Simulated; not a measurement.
# CuN3 (built on the sites of a database entry of Sb3Au): following an unstable mode, part 2 of 3

Aim: this structure of CuN3 (built on the sites of a database entry of Sb3Au) is to be tested for unstable modes, and one is followed downhill.

DFT LDA, scalar-relativistic, plane waves, PAW.

So far, highest frequency on the path or at a solved wavevector (cm⁻¹): step 2 (the dispersion) 645. Also lowest frequency on the path (cm⁻¹): step 2 -1167.

The structure was built from a prototype and need not be the compound's stable phase.

### 4. The mode frozen in, largest atomic shift 0.32 Å

The atoms are moved along the unstable eigenvector, the largest shift by 0.32 Å, with the cell fixed.

input.yaml reads:

```yaml
crystal:
  lattice:
    - [0.0, -3.8980342103, 0.0]
    - [-3.8980342103, 0.0, 0.0]
    - [0.0, 0.0, -7.7960684205]
  atoms:
    - { symbol: "N", position: [0.0, 0.4994560034, 0.5] }
    - { symbol: "N", position: [0.0, 0.5005439966, 0.0] }
    - { symbol: "N", position: [0.5, 0.0, 0.25] }
    - { symbol: "N", position: [0.5, 0.0, 0.75] }
    - { symbol: "N", position: [0.0, 0.5, 0.75] }
    - { symbol: "N", position: [0.0, 0.5, 0.25] }
    - { symbol: "N", position: [0.5, -0.0801349859, 0.5] }
    - { symbol: "N", position: [0.5, 0.0801349859, 0.0] }
    - { symbol: "N", position: [0.5, 0.5820926607, 0.5] }
    - { symbol: "N", position: [0.5, 0.4179073393, 0.0] }
    - { symbol: "N", position: [1.0, 1.0, 0.25] }
    - { symbol: "N", position: [1.0, 1.0, 0.75] }
    - { symbol: Cu, position: [0.5, 0.5, 0.75] }
    - { symbol: Cu, position: [0.5, 0.5, 0.25] }
    - { symbol: Cu, position: [1.0, 1.0011371429, 0.5] }
    - { symbol: Cu, position: [1.0, 0.9988628571, 1.0] }
kpoints:
  mp_grid: { grid: [10, 10, 6] }
hamiltonian:
  xc: lda
scf:
  occupations: { method: methfessel_paxton, width: 0.2 }
output:
  forces: true
  stress: true
  eigenvalues: true
```

Run with:

```console
$ dft run input.yaml --threads 8 --pin off --max-ram 14336MiB --backend cpu --events-out ev --progress --plain --runs-dir out
```

Numbers of over 12 decimals in the logs are rounded to 6 here.

Log:

```text
[...]
Crystal: 16 atoms, lattice volume = 118.459 Å³
Basis set: ecut = 420 eV, 2355 PW (Γ)
Bands: 84, of which v1, the nominal top of the filled ones, is band 68 counted from 1 (67 counted from 0)
Symmetry: 8 space group operations
[...]
k-points: 144 of 600
[...]
k-point 0: bands = [... 64 lower, 11.6511, 11.8133, 12.1348, 12.6943, 12.7990, 13.1503, 13.4890, 13.6386, ... 12 higher]
  k-point 1: bands = [... 64 lower, 11.7530, 11.9312, 11.9447, 12.4643, 12.7554, 12.8219, 13.5416, 13.6537, ... 12 higher]
  k-point 2: bands = [... 64 lower, 11.7945, 12.1707, 12.1912, 12.2642, 12.6289, 13.0852, 13.2107, 13.5231, ... 12 higher]
  k-point 143: bands = [... 64 lower, 13.5381, 13.5381, 13.5827, 13.5827, 14.3224, 14.3224, 14.5900, 14.5900, ... 12 higher]
[key lines of the parts left out:]
SCF converged after 10 iterations
Free energy (F): -30681.056402 eV
Fermi energy:    13.605465 eV
P = ⅓ Tr σ = 7.2528 GPa (72.528 kbar)
```

The job ended after 15 s (8 threads of Intel Xeon Platinum 8259CL at 2.50GHz (Skylake/Cascade Lake), shared host; peak memory 1.5 GiB; 1.8 min of CPU time).

This step gave:

| Item | Value |
| --- | --- |
| pressure | 7.253 GPa |
| energy from the undistorted cell | -234.3 meV/atom |

The energy, extrapolated to zero smearing, is -234.26 meV/atom against the undistorted cell.

The run ends at a pressure of 7.25 GPa, with forces up to 1.4 eV/Å.

### 5. Energy along the mode, all amplitudes (two of the runs are shown above)

An imaginary frequency means negative curvature, so the energy should fall and then rise again as anharmonic terms take over.

Numbers from this step:

| Quantity | Value |
| --- | --- |
| depth at the lowest point sampled | 234.3 meV/atom |
| largest atomic shift at that point | 0.32 Å |

Energy from the parent against largest atomic shift:

```csv
largest atomic shift (Å),energy from the parent (meV/atom)
0.000,0
0.040,-11.5
0.080,-38.2
0.140,-90.4
0.220,-164
0.320,-234
0.450,-68.4
0.600,2680
```

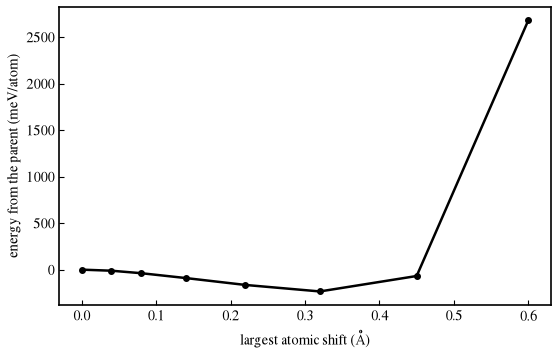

Energy from the parent, plotted against largest atomic shift.

Displacement at unit largest shift by atom:

```csv
atom,x (Å),y (Å),z (Å),size
N1,0.01,0.00,0.00,0.01
N2,-0.01,0.00,0.00,0.01
N3,0.00,0.00,0.00,0.00
N4,0.00,0.00,0.00,0.00
N5,0.00,0.00,0.00,0.00
N6,0.00,0.00,0.00,0.00
N7,0.98,0.00,0.00,0.98
N8,-0.98,0.00,0.00,0.98
N9,-1.00,0.00,0.00,1.00
N10,1.00,0.00,0.00,1.00
N11,0.00,0.00,0.00,0.00
N12,0.00,0.00,0.00,0.00
Cu13,0.00,0.00,0.00,0.00
Cu14,0.00,0.00,0.00,0.00
Cu15,-0.01,0.00,0.00,0.01
Cu16,0.01,0.00,0.00,0.01
```

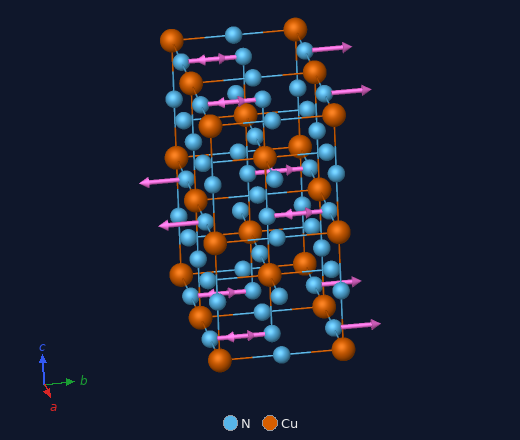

Displacement at unit largest shift as arrows, the longest 1 Å. 2×1×1 cells are drawn. Some periodic images of atoms are drawn too.

The lowest of the steps tried is at 0.32 Å, 234 meV/atom below the parent; the bottom of the well need not coincide with a step.

### 6. Relaxing from the distorted cell

Starting from the lowest point found, all atoms and the cell are let go, so that strain and other modes of the same symmetry can join in.

Edit input.yaml of step 4 so:

```diff
@@ -32 +32,6 @@
   eigenvalues: true
+relax:
+  adjacent_minimum: "off"
+  f_tol: 0.002
+  max_steps: 120
+  cell: { stress_tol: 0.03 }
```

Log:

```text
[...]
Crystal: 16 atoms, lattice volume = 118.459 Å³
Basis set: ecut = 420 eV, 2355 PW (Γ)
Bands: 84, of which v1, the nominal top of the filled ones, is band 68 counted from 1 (67 counted from 0)
Symmetry: 8 space group operations
[...]
k-points: 144 of 600
[...]
SCF iter   1: F=—  HF=-30681.200550 eV  |F-HF|=—  |Δ(HF+E_count)|=         —  Δρ=2.97e-2  dr2=5.44e-1  ethr=1.77e-3  ⟨swp⟩=5.6  Hψ=43550  notcnv=0  defer=2
[...]
SCF iter  10: F=-30681.056402 eV  HF=-30681.056402 eV  |F-HF|=1.32e-8  |Δ(HF+E_count)|=   7.36e-9  S|Δr|=    0.00e0  Δρ=3.44e-6  dr2=1.39e-8  ethr=7.35e-11  ⟨swp⟩=9.6  Hψ=44595  notcnv=0
SCF 1 converged in 10 iterations: F = -30681.056402 eV  dr2 = 1.39e-8
[...]
relax step   1: F+E_penalty+E_count = -30681.05640216 eV  Δ(F+E_penalty+E_count) = +0.000e0 eV  max|allowed force component| = 1.419e0 eV/Å  Δτ_max = 0.0000 Å  P = +7.253 GPa  Ω = 118.459 Å³  (10 SCF iters, dr2 threshold 1.00e-7 eV, accepted)
Crystal: 16 atoms, lattice volume = 120.392 Å³
[...]
SCF iter   6: F=-30681.174121 eV  HF=-30681.174122 eV  |F-HF|=8.57e-7  |Δ(HF+E_count)|=   7.47e-9  S|Δr|=    0.00e0  Δρ=2.99e-5  dr2=9.41e-7  ethr=1.18e-9  ⟨swp⟩=6.7  Hψ=47145  notcnv=0
SCF 2 converged in 6 iterations: F = -30681.174121 eV  dr2 = 9.41e-7
relax step   2: F+E_penalty+E_count = -30681.17412068 eV  Δ(F+E_penalty+E_count) = -1.177e-1 eV  max|allowed force component| = 1.180e0 eV/Å  Δτ_max = 0.0174 Å  P = +3.544 GPa  Ω = 120.392 Å³  energy of the carried Pulay correction = -1.385e-2 eV  (6 SCF iters, dr2 threshold 1.60e-6 eV, accepted)
Crystal: 16 atoms, lattice volume = 123.228 Å³
Basis set: ecut = 420 eV, 2427 PW (Γ)
[...]
SCF iter   7: F=-30681.262412 eV  HF=-30681.262413 eV  |F-HF|=6.29e-7  |Δ(HF+E_count)|=   1.07e-6  S|Δr|=    0.00e0  Δρ=2.57e-5  dr2=7.61e-7  ethr=1.18e-9  ⟨swp⟩=6.7  Hψ=46868  notcnv=0
SCF 3 converged in 7 iterations: F = -30681.262412 eV  dr2 = 7.61e-7
relax step   3: F+E_penalty+E_count = -30681.26241225 eV  Δ(F+E_penalty+E_count) = -8.829e-2 eV  max|allowed force component| = 1.056e0 eV/Å  Δτ_max = 0.0486 Å  P = +2.304 GPa  Ω = 123.228 Å³  energy of the carried Pulay correction = -3.376e-2 eV  (7 SCF iters, dr2 threshold 1.60e-6 eV, accepted)
[... from here on, the SCF cycles and remarks between the steps are left out ...]
relax step   4: F+E_penalty+E_count = -30681.28934865 eV  Δ(F+E_penalty+E_count) = -2.694e-2 eV  max|allowed force component| = 2.276e-1 eV/Å  Δτ_max = 0.0179 Å  P = -0.902 GPa  Ω = 123.919 Å³  energy of the carried Pulay correction = -3.854e-2 eV  (6 SCF iters, dr2 threshold 1.60e-6 eV, accepted)
relax step   5: F+E_penalty+E_count = -30681.29625458 eV  Δ(F+E_penalty+E_count) = -6.906e-3 eV  max|allowed force component| = 1.012e-1 eV/Å  Δτ_max = 0.0174 Å  P = +0.082 GPa  Ω = 123.839 Å³  energy of the carried Pulay correction = -3.799e-2 eV  (6 SCF iters, dr2 threshold 1.60e-6 eV, accepted)
relax step   6: F+E_penalty+E_count = -30681.29901152 eV  Δ(F+E_penalty+E_count) = -2.757e-3 eV  max|allowed force component| = 4.989e-3 eV/Å  Δτ_max = 0.0112 Å  P = +0.077 GPa  Ω = 123.806 Å³  energy of the carried Pulay correction = -3.776e-2 eV  (5 SCF iters, dr2 threshold 6.40e-7 eV, accepted)
relax step   7: F+E_penalty+E_count = -30681.29881970 eV  Δ(F+E_penalty+E_count) = +1.918e-4 eV  max|allowed force component| = 3.789e-4 eV/Å  Δτ_max = 0.0008 Å  P = +0.005 GPa  Ω = 123.844 Å³  energy of the carried Pulay correction = -3.802e-2 eV  (5 SCF iters, dr2 threshold 1.05e-7 eV, accepted)
relax step   8: F+E_penalty+E_count = -30681.29884600 eV  Δ(F+E_penalty+E_count) = -2.631e-5 eV  max|allowed force component| = 1.101e-3 eV/Å  Δτ_max = 0.0002 Å  P = +0.004 GPa  Ω = 123.842 Å³  energy of the carried Pulay correction = -3.801e-2 eV  (6 SCF iters, dr2 threshold 6.68e-9 eV, accepted)
relax step   9: F+E_penalty+E_count = -30681.35017354 eV  Δ(F+E_penalty+E_count) = -5.133e-2 eV  max|allowed force component| = 5.671e-3 eV/Å  Δτ_max = 0.0000 Å  P = +0.562 GPa  Ω = 123.842 Å³  stress off target by 9.82e-1 GPa  SCF on the basis re-selected at this cell (its energy is not comparable with the rows above)  (8 SCF iters)
relax step  10: F+E_penalty+E_count = -30681.34903667 eV  Δ(F+E_penalty+E_count) = +1.137e-3 eV  max|allowed force component| = 1.888e-2 eV/Å  Δτ_max = 0.0023 Å  P = +0.012 GPa  Ω = 124.318 Å³  energy of the carried Pulay correction = -3.687e-3 eV  (5 SCF iters, dr2 threshold 1.60e-6 eV, accepted)
relax step  11: F+E_penalty+E_count = -30681.34861637 eV  Δ(F+E_penalty+E_count) = +4.203e-4 eV  max|allowed force component| = 4.436e-2 eV/Å  Δτ_max = 0.0017 Å  P = +0.122 GPa  Ω = 124.393 Å³  energy of the carried Pulay correction = -4.368e-3 eV  (6 SCF iters, dr2 threshold 5.65e-8 eV, accepted)
relax step  12: F+E_penalty+E_count = -30681.34759866 eV  Δ(F+E_penalty+E_count) = +1.018e-3 eV  max|allowed force component| = 3.934e-2 eV/Å  Δτ_max = 0.0020 Å  P = -0.111 GPa  Ω = 124.528 Å³  energy of the carried Pulay correction = -5.468e-3 eV  (6 SCF iters, dr2 threshold 1.23e-7 eV, accepted)
relax step  13: F+E_penalty+E_count = -30681.34790140 eV  Δ(F+E_penalty+E_count) = -3.027e-4 eV  max|allowed force component| = 1.573e-3 eV/Å  Δτ_max = 0.0006 Å  P = +0.008 GPa  Ω = 124.493 Å³  energy of the carried Pulay correction = -5.213e-3 eV  (5 SCF iters, dr2 threshold 9.67e-8 eV, accepted)
relax step  14: F+E_penalty+E_count = -30681.35419642 eV  Δ(F+E_penalty+E_count) = -6.295e-3 eV  max|allowed force component| = 1.790e-3 eV/Å  Δτ_max = 0.0000 Å  P = +0.046 GPa  Ω = 124.493 Å³  stress off target by 2.01e-1 GPa  SCF on the basis re-selected at this cell (its energy is not comparable with the rows above)  (7 SCF iters)
relax step  15: F+E_penalty+E_count = -30681.35381083 eV  Δ(F+E_penalty+E_count) = +3.856e-4 eV  max|allowed force component| = 8.771e-3 eV/Å  Δτ_max = 0.0032 Å  P = +0.156 GPa  Ω = 124.678 Å³  energy of the carried Pulay correction = -1.768e-3 eV  (7 SCF iters, dr2 threshold 1.01e-7 eV, accepted)
relax step  16: F+E_penalty+E_count = -30681.35335275 eV  Δ(F+E_penalty+E_count) = +4.581e-4 eV  max|allowed force component| = 1.182e-2 eV/Å  Δτ_max = 0.0040 Å  P = +0.190 GPa  Ω = 124.960 Å³  energy of the carried Pulay correction = -4.261e-3 eV  (6 SCF iters, dr2 threshold 2.06e-7 eV, accepted)
[...]
relax step  20: F+E_penalty+E_count = -30681.34972935 eV  Δ(F+E_penalty+E_count) = -4.308e-4 eV  max|allowed force component| = 1.019e-2 eV/Å  Δτ_max = 0.0012 Å  P = -0.000 GPa  Ω = 125.718 Å³  energy of the carried Pulay correction = -1.077e-2 eV  (5 SCF iters, dr2 threshold 4.14e-8 eV, accepted)
relax step  21: F+E_penalty+E_count = -30681.34947709 eV  Δ(F+E_penalty+E_count) = +2.523e-4 eV  max|allowed force component| = 1.909e-3 eV/Å  Δτ_max = 0.0008 Å  P = -0.006 GPa  Ω = 125.749 Å³  energy of the carried Pulay correction = -1.103e-2 eV  (6 SCF iters, dr2 threshold 6.49e-9 eV, accepted)
relax step  22: F+E_penalty+E_count = -30681.36741907 eV  Δ(F+E_penalty+E_count) = -1.794e-2 eV  max|allowed force component| = 2.382e-3 eV/Å  Δτ_max = 0.0000 Å  P = +0.091 GPa  Ω = 125.749 Å³  stress off target by 4.97e-1 GPa  SCF on the basis re-selected at this cell (its energy is not comparable with the rows above)  (8 SCF iters)
relax step  23: F+E_penalty+E_count = -30681.36319975 eV  Δ(F+E_penalty+E_count) = +4.219e-3 eV  max|allowed force component| = 4.455e-2 eV/Å  Δτ_max = 0.0036 Å  P = -0.053 GPa  Ω = 126.532 Å³  energy of the carried Pulay correction = -6.756e-3 eV  (6 SCF iters, dr2 threshold 6.18e-7 eV, accepted)
relax step  24: F+E_penalty+E_count = -30681.36478480 eV  Δ(F+E_penalty+E_count) = -1.585e-3 eV  max|allowed force component| = 1.659e-2 eV/Å  Δτ_max = 0.0034 Å  P = -0.019 GPa  Ω = 126.374 Å³  energy of the carried Pulay correction = -5.434e-3 eV  (6 SCF iters, dr2 threshold 1.24e-7 eV, accepted)
relax step  25: F+E_penalty+E_count = -30681.36468601 eV  Δ(F+E_penalty+E_count) = +9.879e-5 eV  max|allowed force component| = 6.966e-3 eV/Å  Δτ_max = 0.0008 Å  P = +0.020 GPa  Ω = 126.385 Å³  energy of the carried Pulay correction = -5.544e-3 eV  (5 SCF iters, dr2 threshold 1.72e-8 eV, accepted)
relax step  26: F+E_penalty+E_count = -30681.36463000 eV  Δ(F+E_penalty+E_count) = +5.602e-5 eV  max|allowed force component| = 1.658e-3 eV/Å  Δτ_max = 0.0003 Å  P = -0.003 GPa  Ω = 126.393 Å³  energy of the carried Pulay correction = -5.601e-3 eV  (5 SCF iters, dr2 threshold 3.03e-9 eV, accepted)
relax step  27: F+E_penalty+E_count = -30681.37128513 eV  Δ(F+E_penalty+E_count) = -6.655e-3 eV  max|allowed force component| = 1.637e-3 eV/Å  Δτ_max = 0.0000 Å  P = +0.070 GPa  Ω = 126.393 Å³  stress off target by 2.26e-1 GPa  SCF on the basis re-selected at this cell (its energy is not comparable with the rows above)  (7 SCF iters)
relax step  28: F+E_penalty+E_count = -30681.36959294 eV  Δ(F+E_penalty+E_count) = +1.692e-3 eV  max|allowed force component| = 2.428e-3 eV/Å  Δτ_max = 0.0009 Å  P = +0.014 GPa  Ω = 126.637 Å³  energy of the carried Pulay correction = -2.093e-3 eV  (6 SCF iters, dr2 threshold 1.28e-7 eV, accepted)
relax step  29: F+E_penalty+E_count = -30681.36816243 eV  Δ(F+E_penalty+E_count) = +1.431e-3 eV  max|allowed force component| = 1.075e-1 eV/Å  Δτ_max = 0.0100 Å  P = -0.175 GPa  Ω = 126.689 Å³  energy of the carried Pulay correction = -2.521e-3 eV  (8 SCF iters, dr2 threshold 2.66e-9 eV, rejected (line search))
relax step  30: F+E_penalty+E_count = -30681.36927407 eV  Δ(F+E_penalty+E_count) = +3.189e-4 eV  max|allowed force component| = 2.035e-4 eV/Å  Δτ_max = 0.0004 Å  P = +0.003 GPa  Ω = 126.674 Å³  energy of the carried Pulay correction = -2.422e-3 eV  (10 SCF iters, accepted)
relax step  31: F+E_penalty+E_count = -30681.37178249 eV  Δ(F+E_penalty+E_count) = -2.508e-3 eV  max|allowed force component| = 1.734e-4 eV/Å  Δτ_max = 0.0000 Å  P = +0.015 GPa  Ω = 126.674 Å³  stress off target by 6.77e-2 GPa  SCF on the basis re-selected at this cell (its energy is not comparable with the rows above)  (6 SCF iters)
relax step  32: F+E_penalty+E_count = -30681.37106701 eV  Δ(F+E_penalty+E_count) = +7.155e-4 eV  max|allowed force component| = 1.455e-3 eV/Å  Δτ_max = 0.0004 Å  P = -0.003 GPa  Ω = 126.762 Å³  energy of the carried Pulay correction = -7.556e-4 eV  (6 SCF iters, dr2 threshold 1.15e-8 eV, accepted)
[...]
SCF iter   5: F=-30681.371847 eV  HF=-30681.371847 eV  |F-HF|=5.46e-11  |Δ(HF+E_count)|=  3.64e-11  S|Δr|=    0.00e0  Δρ=1.45e-7  dr2=4.94e-11  ethr=1.00e-12  ⟨swp⟩=5.6  Hψ=43344  notcnv=0
SCF 33 converged in 5 iterations: F = -30681.371847 eV  dr2 = 4.94e-11
relax step  33: F+E_penalty+E_count = -30681.37184711 eV  Δ(F+E_penalty+E_count) = -7.801e-4 eV  max|allowed force component| = 1.485e-3 eV/Å  Δτ_max = 0.0000 Å  P = -0.000 GPa  Ω = 126.762 Å³  stress off target by 1.71e-2 GPa  SCF on the basis re-selected at this cell (its energy is not comparable with the rows above)  (5 SCF iters)
[...]
SCF converged after 5 iterations
[...]
Free energy (F): -30681.371847 eV
[...]
Internal energy: -30681.362793 eV  (E = F + TS)
E sigma→0 (E₀):  -30681.369584 eV
Entropy (-TS):   -0.009054 eV (-0.566 meV/atom)
Fermi energy:    12.261503 eV
[...]
--- Forces (eV/Å), atoms counted from 1 ---
  atom   1  N     -0.00016260     0.00000000     0.00000000
  atom   2  N      0.00016260     0.00000000     0.00000000
  atom   3  N      0.00000000     0.00000000     0.00000000
  atom   4  N      0.00000000     0.00000000     0.00000000
  atom   5  N      0.00000000     0.00000000     0.00000000
  atom   6  N      0.00000000     0.00000000     0.00000000
  atom   7  N     -0.00022585     0.00000000     0.00000000
  atom   8  N      0.00022585     0.00000000     0.00000000
  atom   9  N     -0.00148503     0.00000000     0.00000000
  atom  10  N      0.00148503     0.00000000     0.00000000
  atom  11  N      0.00000000     0.00000000     0.00000000
  atom  12  N      0.00000000     0.00000000     0.00000000
  atom  13  Cu     0.00000000     0.00000000     0.00000000
  atom  14  Cu     0.00000000     0.00000000     0.00000000
  atom  15  Cu     0.00039226     0.00000000     0.00000000
  atom  16  Cu    -0.00039226     0.00000000     0.00000000
  max |Σ_I F_I| component: 5.42e-19 eV/Å
--- Stress (GPa, compression-positive) ---
       -0.012495       0.000000       0.000000
        0.000000       0.017076       0.000000
        0.000000       0.000000      -0.005790
  P = ⅓ Tr σ = -0.0004 GPa (-0.004 kbar)
--- Band table (eV; the first three rows and the last of 144) ---
  k-point 0: bands = [... 64 lower, 10.4347, 10.8751, 10.9793, 11.1541, 12.0434, 12.4224, 12.5161, 12.6797, ... 12 higher]
  k-point 1: bands = [... 64 lower, 10.4859, 10.7993, 11.1638, 11.3207, 11.3888, 12.0112, 12.3635, 12.4719, ... 12 higher]
  k-point 2: bands = [... 64 lower, 10.4552, 10.8522, 10.9871, 11.4781, 11.6295, 11.8392, 12.0215, 12.1948, ... 12 higher]
  k-point 143: bands = [... 64 lower, 12.3468, 12.3468, 12.3563, 12.3563, 12.7075, 12.7075, 12.8348, 12.8348, ... 12 higher]
--- Relaxed structure (27 steps of the walk, 26 accepted, 6 SCFs on fresh bases) ---
  F+E_penalty+E_count = -30681.37184711 eV   max|allowed force component| = 1.485e-3 eV/Å   (the final SCF, on the basis selected at the relaxed cell)
  cell:  # Å, volume = 126.7623 Å³
    - [0.0, -4.266662, 0.0]
    - [-3.919419, 0.0, 0.0]
    - [0.0, 0.0, -7.580189]
  atoms:
    - { symbol: N, position: [0, 0.492825, 0.5] }
    - { symbol: N, position: [0, 0.507175, 0] }
    - { symbol: N, position: [0.5, 0, 0.25] }
    - { symbol: N, position: [0.5, 0, 0.750000] }
    - { symbol: N, position: [0, 0.5, 0.750000] }
    - { symbol: N, position: [0, 0.5, 0.25] }
    - { symbol: N, position: [0.5, -0.088337, 0.5] }
    - { symbol: N, position: [0.5, 0.088337, 0] }
    - { symbol: N, position: [0.5, 0.598715, 0.5] }
    - { symbol: N, position: [0.5, 0.401285, 0] }
    - { symbol: N, position: [1.0, 1.0, 0.25] }
    - { symbol: N, position: [1.0, 1.0, 0.750000] }
    - { symbol: Cu, position: [0.5, 0.5, 0.750000] }
    - { symbol: Cu, position: [0.5, 0.5, 0.25] }
    - { symbol: Cu, position: [1.0, 1.008877, 0.5] }
    - { symbol: Cu, position: [1.0, 0.991123, 1.0] }
```

Elapsed: 8.5 min, on 8 threads; peak memory 1.7 GiB; 63 min of CPU time.

(Continued in part 3 of 3.)

[Logs are printed without paths, hosts, clocks, repeated set-up lines and the standing remarks that a program may print on its own settings, such as how far it seeks lower states.]

[Hosts, paths, dates, database ids (printed as entryN), source tags and the programs' standing remarks are cut or masked in the printed files.]
